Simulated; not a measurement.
Molecular dynamics, with input and output: AlNH2Cl2 (part 1 of 4)

- system: AlNH2Cl2
- method: RKS PBE0-D4/def2-SVP

It belongs to a series of runs on one base structure; here: dynamics from the last frame of an earlier run. Figures and captions count atoms from 1; the log counts them from 0 in places.

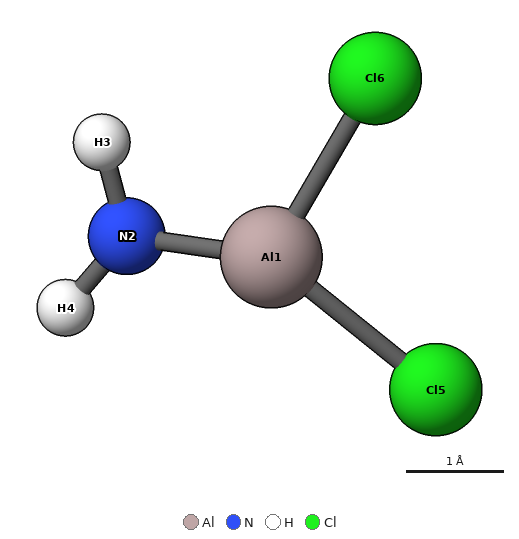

The input geometry (ball-and-stick view, seen at an oblique angle; atoms are numbered from 1 in the order of the input). Sticks mark near contacts. Bond lengths as drawn: Al–Cl 2.19 to 2.22 Å, Al–N 1.73 Å and H–N 1.03 to 1.05 Å.

## Input
```yaml
crystal:
  periodic: [false, false, false]
  atoms:
    - { symbol: Al, position_ang: [0.036881, 0.300023, 0.256578] }
    - { symbol: "N", position_ang: [-0.158408, -0.165373, 1.907127] }
    - { symbol: H, position_ang: [-1.199499, -0.17226, 2.001357] }
    - { symbol: H, position_ang: [0.534771, -0.063254, 2.664191] }
    - { symbol: Cl, position_ang: [1.714214, 0.017438, -1.16685] }
    - { symbol: Cl, position_ang: [-1.660793, -0.173751, -1.039738] }
basis:
  gaussian: { orbitals: def2-SVP }
hamiltonian:
  xc: pbe0
  dispersion: d4
md:
  timestep: 0.25
  n_steps: 100
  ensemble: nvt_nose_hoover
  temperature: 1500.0
  initial_velocities: maxwell_boltzmann
  seed: 414737
```

Machine: 1 thread of Intel Xeon (Granite Rapids), 32 GiB of memory available, shared host.

Command:
```bash
dft run input.yaml --threads 1 --pin off --max-ram 2048MiB --backend cpu --events-out ev --progress --plain --runs-dir out
```

## The program's output
```
Engine: dft, x86_64-unknown-linux-gnu
Functional definition: PBE0
  parameter a = 0.25
  parameter kappa = 0.804
  parameter beta = 0.06672455060314922
  exchange = (1 - a)*pbe_x(kappa = kappa, mu = beta*pi^2/3) + a*exact_x
  correlation = pbe_c(beta = beta)
785 factors; integrals over basis functions are off by at most 3.3e-4 eV
mean field evaluation 1: about -33138.6269 eV, gradient 5.4e1 eV
mean field evaluation 2: about -33121.9666 eV, gradient 9.1e1 eV
mean field evaluation 4: about -33144.7056 eV, gradient 4.5e0 eV
mean field evaluation 8: about -33144.7726 eV, gradient 2.6e-2 eV
mean field evaluation 16: about -33144.7726 eV, gradient 4.9e-5 eV
mean field -33144.77262622 eV, -1218.0479276796 hartree, gradient 4.9e-5 eV, S^2 0.000000; 0 other end points of the search recorded, 0 dependent functions left out
the calculation of the forces begins
reference -33144.77265077 eV, -1218.0479285822 hartree; 28, 28 occupied and 50, 50 virtual orbitals, 785 factors
md step     0: t =     0.00 fs  T =  1500.0 K  F+E_penalty+E_count = -33144.89671584 eV  E_kin = 0.775560 eV  conserved = -33144.12115585 eV  (26 SCF iters)
these checks for a lower state are left out or cut short: starts, cluster_reference, orbital_swaps, neighbouring_geometries, increment
785 factors; integrals over basis functions are off by at most 3.3e-4 eV
mean field -33144.80238337 eV, -1218.0490212348 hartree, gradient 1.0e-5 eV, S^2 0.000000; 0 other end points of the search recorded, 0 dependent functions left out
the calculation of the forces begins
reference -33144.80240790 eV, -1218.0490221363 hartree; 28, 28 occupied and 50, 50 virtual orbitals, 785 factors
md step     1: t =     0.25 fs  T =  1557.5 K  F+E_penalty+E_count = -33144.92656367 eV  E_kin = 0.805293 eV  conserved = -33144.12127087 eV  (30 SCF iters)
[... from here on the SCF iterations and repeated set-up lines of each step are left out, up to the last step ...]
md step     2: t =     0.50 fs  T =  1603.8 K  F+E_penalty+E_count = -33144.95056622 eV  E_kin = 0.829216 eV  conserved = -33144.12135003 eV  (29 SCF iters)
md step     3: t =     0.75 fs  T =  1636.8 K  F+E_penalty+E_count = -33144.96768617 eV  E_kin = 0.846310 eV  conserved = -33144.12137413 eV  (29 SCF iters)
md step     4: t =     1.00 fs  T =  1656.4 K  F+E_penalty+E_count = -33144.97776400 eV  E_kin = 0.856433 eV  conserved = -33144.12132745 eV  (29 SCF iters)
md step     5: t =     1.25 fs  T =  1664.3 K  F+E_penalty+E_count = -33144.98173727 eV  E_kin = 0.860526 eV  conserved = -33144.12120440 eV  (29 SCF iters)
md step     6: t =     1.50 fs  T =  1664.6 K  F+E_penalty+E_count = -33144.98169881 eV  E_kin = 0.860671 eV  conserved = -33144.12101611 eV  (29 SCF iters)
md step     7: t =     1.75 fs  T =  1663.1 K  F+E_penalty+E_count = -33144.98069924 eV  E_kin = 0.859888 eV  conserved = -33144.12079396 eV  (30 SCF iters)
md step     8: t =     2.00 fs  T =  1666.5 K  F+E_penalty+E_count = -33144.98224914 eV  E_kin = 0.861639 eV  conserved = -33144.12058635 eV  (25 SCF iters)
md step     9: t =     2.25 fs  T =  1680.9 K  F+E_penalty+E_count = -33144.98957680 eV  E_kin = 0.869098 eV  conserved = -33144.12044708 eV  (25 SCF iters)
md step    10: t =     2.50 fs  T =  1710.4 K  F+E_penalty+E_count = -33145.00481762 eV  E_kin = 0.884358 eV  conserved = -33144.12041819 eV  (24 SCF iters)
md step    11: t =     2.75 fs  T =  1755.8 K  F+E_penalty+E_count = -33145.02838852 eV  E_kin = 0.907822 eV  conserved = -33144.12051427 eV  (24 SCF iters)
md step    12: t =     3.00 fs  T =  1814.2 K  F+E_penalty+E_count = -33145.05877569 eV  E_kin = 0.937993 eV  conserved = -33144.12071600 eV  (29 SCF iters)
md step    13: t =     3.25 fs  T =  1879.5 K  F+E_penalty+E_count = -33145.09282755 eV  E_kin = 0.971768 eV  conserved = -33144.12097668 eV  (29 SCF iters)
md step    14: t =     3.50 fs  T =  1944.0 K  F+E_penalty+E_count = -33145.12645772 eV  E_kin = 1.005116 eV  conserved = -33144.12123829 eV  (30 SCF iters)
md step    15: t =     3.75 fs  T =  1999.7 K  F+E_penalty+E_count = -33145.15552248 eV  E_kin = 1.033945 eV  conserved = -33144.12144950 eV  (28 SCF iters)
md step    16: t =     4.00 fs  T =  2040.2 K  F+E_penalty+E_count = -33145.17660761 eV  E_kin = 1.054872 eV  conserved = -33144.12157792 eV  (28 SCF iters)
md step    17: t =     4.25 fs  T =  2061.2 K  F+E_penalty+E_count = -33145.18753840 eV  E_kin = 1.065732 eV  conserved = -33144.12161384 eV  (28 SCF iters)
md step    18: t =     4.50 fs  T =  2061.3 K  F+E_penalty+E_count = -33145.18755192 eV  E_kin = 1.065753 eV  conserved = -33144.12156639 eV  (26 SCF iters)
md step    19: t =     4.75 fs  T =  2041.3 K  F+E_penalty+E_count = -33145.17718133 eV  E_kin = 1.055448 eV  conserved = -33144.12145659 eV  (29 SCF iters)
md step    20: t =     5.00 fs  T =  2004.3 K  F+E_penalty+E_count = -33145.15795663 eV  E_kin = 1.036322 eV  conserved = -33144.12130908 eV  (29 SCF iters)
md step    21: t =     5.25 fs  T =  1954.4 K  F+E_penalty+E_count = -33145.13203600 eV  E_kin = 1.010512 eV  conserved = -33144.12114660 eV  (29 SCF iters)
md step    22: t =     5.50 fs  T =  1896.2 K  F+E_penalty+E_count = -33145.10185475 eV  E_kin = 0.980435 eV  conserved = -33144.12098762 eV  (29 SCF iters)
md step    23: t =     5.75 fs  T =  1834.5 K  F+E_penalty+E_count = -33145.06984015 eV  E_kin = 0.948508 eV  conserved = -33144.12084420 eV  (24 SCF iters)
md step    24: t =     6.00 fs  T =  1773.5 K  F+E_penalty+E_count = -33145.03821461 eV  E_kin = 0.916947 eV  conserved = -33144.12072303 eV  (25 SCF iters)
md step    25: t =     6.25 fs  T =  1716.8 K  F+E_penalty+E_count = -33145.00888029 eV  E_kin = 0.887652 eV  conserved = -33144.12062639 eV  (25 SCF iters)
md step    26: t =     6.50 fs  T =  1667.5 K  F+E_penalty+E_count = -33144.98336995 eV  E_kin = 0.862157 eV  conserved = -33144.12055436 eV  (25 SCF iters)
md step    27: t =     6.75 fs  T =  1627.8 K  F+E_penalty+E_count = -33144.96283981 eV  E_kin = 0.841620 eV  conserved = -33144.12050513 eV  (25 SCF iters)
md step    28: t =     7.00 fs  T =  1599.2 K  F+E_penalty+E_count = -33144.94808702 eV  E_kin = 0.826839 eV  conserved = -33144.12047696 eV  (24 SCF iters)
md step    29: t =     7.25 fs  T =  1582.6 K  F+E_penalty+E_count = -33144.93957183 eV  E_kin = 0.818276 eV  conserved = -33144.12046848 eV  (24 SCF iters)
md step    30: t =     7.50 fs  T =  1578.4 K  F+E_penalty+E_count = -33144.93743507 eV  E_kin = 0.816072 eV  conserved = -33144.12047930 eV  (23 SCF iters)
md step    31: t =     7.75 fs  T =  1586.1 K  F+E_penalty+E_count = -33144.94150455 eV  E_kin = 0.820054 eV  conserved = -33144.12050986 eV  (23 SCF iters)
md step    32: t =     8.00 fs  T =  1604.8 K  F+E_penalty+E_count = -33144.95129060 eV  E_kin = 0.829731 eV  conserved = -33144.12056114 eV  (25 SCF iters)
md step    33: t =     8.25 fs  T =  1632.9 K  F+E_penalty+E_count = -33144.96597547 eV  E_kin = 0.844283 eV  conserved = -33144.12063437 eV  (25 SCF iters)
md step    34: t =     8.50 fs  T =  1668.3 K  F+E_penalty+E_count = -33144.98440398 eV  E_kin = 0.862555 eV  conserved = -33144.12072946 eV  (25 SCF iters)
md step    35: t =     8.75 fs  T =  1707.9 K  F+E_penalty+E_count = -33145.00509021 eV  E_kin = 0.883061 eV  conserved = -33144.12084494 eV  (25 SCF iters)
md step    36: t =     9.00 fs  T =  1748.5 K  F+E_penalty+E_count = -33145.02625278 eV  E_kin = 0.904025 eV  conserved = -33144.12097634 eV  (24 SCF iters)
md step    37: t =     9.25 fs  T =  1786.1 K  F+E_penalty+E_count = -33145.04589757 eV  E_kin = 0.923460 eV  conserved = -33144.12111481 eV  (25 SCF iters)
md step    38: t =     9.50 fs  T =  1816.7 K  F+E_penalty+E_count = -33145.06196507 eV  E_kin = 0.939321 eV  conserved = -33144.12124650 eV  (29 SCF iters)
md step    39: t =     9.75 fs  T =  1836.8 K  F+E_penalty+E_count = -33145.07255265 eV  E_kin = 0.949725 eV  conserved = -33144.12135231 eV  (26 SCF iters)
md step    40: t =    10.00 fs  T =  1843.7 K  F+E_penalty+E_count = -33145.07620990 eV  E_kin = 0.953243 eV  conserved = -33144.12140987 eV  (29 SCF iters)
md step    41: t =    10.25 fs  T =  1835.9 K  F+E_penalty+E_count = -33145.07227742 eV  E_kin = 0.949239 eV  conserved = -33144.12139713 eV  (30 SCF iters)
md step    42: t =    10.50 fs  T =  1814.5 K  F+E_penalty+E_count = -33145.06120667 eV  E_kin = 0.938180 eV  conserved = -33144.12129944 eV  (30 SCF iters)
md step    43: t =    10.75 fs  T =  1782.9 K  F+E_penalty+E_count = -33145.04475788 eV  E_kin = 0.921826 eV  conserved = -33144.12111720 eV  (29 SCF iters)
md step    44: t =    11.00 fs  T =  1746.8 K  F+E_penalty+E_count = -33145.02595753 eV  E_kin = 0.903182 eV  conserved = -33144.12087361 eV  (30 SCF iters)
md step    45: t =    11.25 fs  T =  1713.8 K  F+E_penalty+E_count = -33145.00871658 eV  E_kin = 0.886111 eV  conserved = -33144.12061520 eV  (24 SCF iters)
md step    46: t =    11.50 fs  T =  1691.6 K  F+E_penalty+E_count = -33144.99710377 eV  E_kin = 0.874622 eV  conserved = -33144.12040380 eV  (24 SCF iters)
md step    47: t =    11.75 fs  T =  1686.4 K  F+E_penalty+E_count = -33144.99440454 eV  E_kin = 0.871939 eV  conserved = -33144.12029891 eV  (25 SCF iters)
md step    48: t =    12.00 fs  T =  1701.3 K  F+E_penalty+E_count = -33145.00222983 eV  E_kin = 0.879636 eV  conserved = -33144.12033657 eV  (25 SCF iters)
md step    49: t =    12.25 fs  T =  1735.1 K  F+E_penalty+E_count = -33145.01998320 eV  E_kin = 0.897118 eV  conserved = -33144.12051489 eV  (25 SCF iters)
md step    50: t =    12.50 fs  T =  1782.6 K  F+E_penalty+E_count = -33145.04489595 eV  E_kin = 0.921654 eV  conserved = -33144.12079370 eV  (29 SCF iters)
md step    51: t =    12.75 fs  T =  1835.4 K  F+E_penalty+E_count = -33145.07263288 eV  E_kin = 0.948973 eV  conserved = -33144.12110922 eV  (28 SCF iters)
md step    52: t =    13.00 fs  T =  1884.2 K  F+E_penalty+E_count = -33145.09825629 eV  E_kin = 0.974203 eV  conserved = -33144.12139506 eV  (28 SCF iters)
md step    53: t =    13.25 fs  T =  1920.3 K  F+E_penalty+E_count = -33145.11723467 eV  E_kin = 0.992861 eV  conserved = -33144.12160167 eV  (29 SCF iters)
md step    54: t =    13.50 fs  T =  1937.2 K  F+E_penalty+E_count = -33145.12621436 eV  E_kin = 1.001619 eV  conserved = -33144.12170447 eV  (29 SCF iters)
md step    55: t =    13.75 fs  T =  1931.6 K  F+E_penalty+E_count = -33145.12341562 eV  E_kin = 0.998698 eV  conserved = -33144.12170386 eV  (29 SCF iters)
md step    56: t =    14.00 fs  T =  1902.9 K  F+E_penalty+E_count = -33145.10865332 eV  E_kin = 0.983896 eV  conserved = -33144.12161811 eV  (28 SCF iters)
md step    57: t =    14.25 fs  T =  1853.5 K  F+E_penalty+E_count = -33145.08308336 eV  E_kin = 0.958345 eV  conserved = -33144.12147372 eV  (28 SCF iters)
md step    58: t =    14.50 fs  T =  1787.3 K  F+E_penalty+E_count = -33145.04880884 eV  E_kin = 0.924121 eV  conserved = -33144.12129829 eV  (26 SCF iters)
md step    59: t =    14.75 fs  T =  1709.4 K  F+E_penalty+E_count = -33145.00845998 eV  E_kin = 0.883833 eV  conserved = -33144.12111559 eV  (29 SCF iters)
md step    60: t =    15.00 fs  T =  1625.1 K  F+E_penalty+E_count = -33144.96482467 eV  E_kin = 0.840251 eV  conserved = -33144.12094344 eV  (29 SCF iters)
md step    61: t =    15.25 fs  T =  1539.6 K  F+E_penalty+E_count = -33144.92056674 eV  E_kin = 0.796031 eV  conserved = -33144.12079296 eV  (25 SCF iters)
md step    62: t =    15.50 fs  T =  1457.4 K  F+E_penalty+E_count = -33144.87804082 eV  E_kin = 0.753521 eV  conserved = -33144.12066968 eV  (24 SCF iters)
md step    63: t =    15.75 fs  T =  1382.2 K  F+E_penalty+E_count = -33144.83919211 eV  E_kin = 0.714665 eV  conserved = -33144.12057555 eV  (24 SCF iters)
md step    64: t =    16.00 fs  T =  1317.0 K  F+E_penalty+E_count = -33144.80551899 eV  E_kin = 0.680962 eV  conserved = -33144.12050961 eV  (24 SCF iters)
md step    65: t =    16.25 fs  T =  1263.9 K  F+E_penalty+E_count = -33144.77807806 eV  E_kin = 0.653471 eV  conserved = -33144.12046964 eV  (24 SCF iters)
md step    66: t =    16.50 fs  T =  1224.0 K  F+E_penalty+E_count = -33144.75750914 eV  E_kin = 0.632832 eV  conserved = -33144.12045373 eV  (24 SCF iters)
md step    67: t =    16.75 fs  T =  1197.8 K  F+E_penalty+E_count = -33144.74406310 eV  E_kin = 0.619297 eV  conserved = -33144.12046040 eV  (24 SCF iters)
md step    68: t =    17.00 fs  T =  1185.1 K  F+E_penalty+E_count = -33144.73762319 eV  E_kin = 0.612748 eV  conserved = -33144.12048941 eV  (24 SCF iters)
md step    69: t =    17.25 fs  T =  1185.0 K  F+E_penalty+E_count = -33144.73771358 eV  E_kin = 0.612709 eV  conserved = -33144.12054110 eV  (24 SCF iters)
md step    70: t =    17.50 fs  T =  1195.9 K  F+E_penalty+E_count = -33144.74349830 eV  E_kin = 0.618343 eV  conserved = -33144.12061634 eV  (24 SCF iters)
md step    71: t =    17.75 fs  T =  1215.5 K  F+E_penalty+E_count = -33144.75377640 eV  E_kin = 0.628445 eV  conserved = -33144.12071576 eV  (25 SCF iters)
md step    72: t =    18.00 fs  T =  1240.6 K  F+E_penalty+E_count = -33144.76698507 eV  E_kin = 0.641456 eV  conserved = -33144.12083798 eV  (25 SCF iters)
md step    73: t =    18.25 fs  T =  1267.8 K  F+E_penalty+E_count = -33144.78123017 eV  E_kin = 0.655484 eV  conserved = -33144.12097920 eV  (25 SCF iters)
md step    74: t =    18.50 fs  T =  1292.7 K  F+E_penalty+E_count = -33144.79436144 eV  E_kin = 0.668387 eV  conserved = -33144.12113107 eV  (26 SCF iters)
md step    75: t =    18.75 fs  T =  1311.2 K  F+E_penalty+E_count = -33144.80411666 eV  E_kin = 0.677918 eV  conserved = -33144.12127949 eV  (26 SCF iters)
md step    76: t =    19.00 fs  T =  1319.0 K  F+E_penalty+E_count = -33144.80835157 eV  E_kin = 0.681952 eV  conserved = -33144.12140387 eV  (26 SCF iters)
md step    77: t =    19.25 fs  T =  1312.9 K  F+E_penalty+E_count = -33144.80536158 eV  E_kin = 0.678811 eV  conserved = -33144.12147916 eV  (26 SCF iters)
md step    78: t =    19.50 fs  T =  1291.3 K  F+E_penalty+E_count = -33144.79426962 eV  E_kin = 0.667647 eV  conserved = -33144.12147840 eV  (26 SCF iters)
md step    79: t =    19.75 fs  T =  1254.9 K  F+E_penalty+E_count = -33144.77542119 eV  E_kin = 0.648825 eV  conserved = -33144.12138096 eV  (27 SCF iters)
md step    80: t =    20.00 fs  T =  1207.3 K  F+E_penalty+E_count = -33144.75067196 eV  E_kin = 0.624208 eV  conserved = -33144.12118170 eV  (27 SCF iters)
md step    81: t =    20.25 fs  T =  1155.0 K  F+E_penalty+E_count = -33144.72342569 eV  E_kin = 0.597180 eV  conserved = -33144.12090075 eV  (26 SCF iters)
md step    82: t =    20.50 fs  T =  1106.9 K  F+E_penalty+E_count = -33144.69828844 eV  E_kin = 0.572299 eV  conserved = -33144.12058638 eV  (25 SCF iters)
md step    83: t =    20.75 fs  T =  1072.5 K  F+E_penalty+E_count = -33144.68029894 eV  E_kin = 0.554532 eV  conserved = -33144.12030836 eV  (25 SCF iters)
md step    84: t =    21.00 fs  T =  1060.3 K  F+E_penalty+E_count = -33144.67385251 eV  E_kin = 0.548205 eV  conserved = -33144.12013828 eV  (24 SCF iters)
md step    85: t =    21.25 fs  T =  1075.2 K  F+E_penalty+E_count = -33144.68161279 eV  E_kin = 0.555929 eV  conserved = -33144.12012421 eV  (24 SCF iters)
md step    86: t =    21.50 fs  T =  1117.7 K  F+E_penalty+E_count = -33144.70378587 eV  E_kin = 0.577906 eV  conserved = -33144.12027209 eV  (23 SCF iters)
md step    87: t =    21.75 fs  T =  1183.3 K  F+E_penalty+E_count = -33144.73803658 eV  E_kin = 0.611838 eV  conserved = -33144.12054132 eV  (22 SCF iters)
md step    88: t =    22.00 fs  T =  1264.0 K  F+E_penalty+E_count = -33144.78009206 eV  E_kin = 0.653521 eV  conserved = -33144.12086243 eV  (22 SCF iters)
md step    89: t =    22.25 fs  T =  1349.7 K  F+E_penalty+E_count = -33144.82479655 eV  E_kin = 0.697873 eV  conserved = -33144.12116157 eV  (25 SCF iters)
md step    90: t =    22.50 fs  T =  1431.3 K  F+E_penalty+E_count = -33144.86724418 eV  E_kin = 0.740043 eV  conserved = -33144.12138361 eV  (25 SCF iters)
md step    91: t =    22.75 fs  T =  1501.4 K  F+E_penalty+E_count = -33144.90364572 eV  E_kin = 0.776266 eV  conserved = -33144.12150352 eV  (26 SCF iters)
md step    92: t =    23.00 fs  T =  1555.6 K  F+E_penalty+E_count = -33144.93175183 eV  E_kin = 0.804290 eV  conserved = -33144.12152508 eV  (25 SCF iters)
md step    93: t =    23.25 fs  T =  1592.5 K  F+E_penalty+E_count = -33144.95084172 eV  E_kin = 0.823371 eV  conserved = -33144.12147082 eV  (25 SCF iters)
md step    94: t =    23.50 fs  T =  1613.0 K  F+E_penalty+E_count = -33144.96141376 eV  E_kin = 0.833978 eV  conserved = -33144.12137069 eV  (25 SCF iters)
md step    95: t =    23.75 fs  T =  1619.5 K  F+E_penalty+E_count = -33144.96474919 eV  E_kin = 0.837365 eV  conserved = -33144.12125253 eV  (25 SCF iters)
md step    96: t =    24.00 fs  T =  1615.3 K  F+E_penalty+E_count = -33144.96249319 eV  E_kin = 0.835158 eV  conserved = -33144.12113638 eV  (25 SCF iters)
md step    97: t =    24.25 fs  T =  1603.4 K  F+E_penalty+E_count = -33144.95633943 eV  E_kin = 0.829040 eV  conserved = -33144.12103373 eV  (25 SCF iters)
md step    98: t =    24.50 fs  T =  1587.0 K  F+E_penalty+E_count = -33144.94784188 eV  E_kin = 0.820560 eV  conserved = -33144.12094801 eV  (26 SCF iters)
md step    99: t =    24.75 fs  T =  1568.7 K  F+E_penalty+E_count = -33144.93834094 eV  E_kin = 0.811061 eV  conserved = -33144.12087819 eV  (26 SCF iters)
these checks for a lower state are left out or cut short: starts, cluster_reference, orbital_swaps, neighbouring_geometries, increment
785 factors; integrals over basis functions are off by at most 3.7e-4 eV
mean field -33144.79943814 eV, -1218.0489129995 hartree, gradient 6.5e-5 eV, S^2 0.000000; 0 other end points of the search recorded, 0 dependent functions left out
the calculation of the forces begins
reference -33144.79946371 eV, -1218.0489139394 hartree; 28, 28 occupied and 50, 50 virtual orbitals, 785 factors
785 factors; integrals over basis functions are off by at most 3.7e-4 eV
mean field evaluation 704: about -33121.9039 eV, gradient 9.2e1 eV
mean field -33144.79943814 eV, -1218.0489129995 hartree, gradient 6.5e-5 eV, S^2 0.000000; 1 other end points of the search recorded, 0 dependent functions left out
the calculation of the forces begins
reference -33144.79946371 eV, -1218.0489139394 hartree; 28, 28 occupied and 50, 50 virtual orbitals, 785 factors
md step   100: t =    25.00 fs  T =  1550.5 K  F+E_penalty+E_count = -33144.92896308 eV  E_kin = 0.801673 eV  conserved = -33144.12082101 eV  (26 SCF iters)
```

Run time: the PBE0-D4/def2-SVP dynamics run behind this (6 atoms in its input) took 2.4 min on one thread of Intel Xeon 6975P-C (Granite Rapids). The machine was shared with other jobs. The program was a development build.
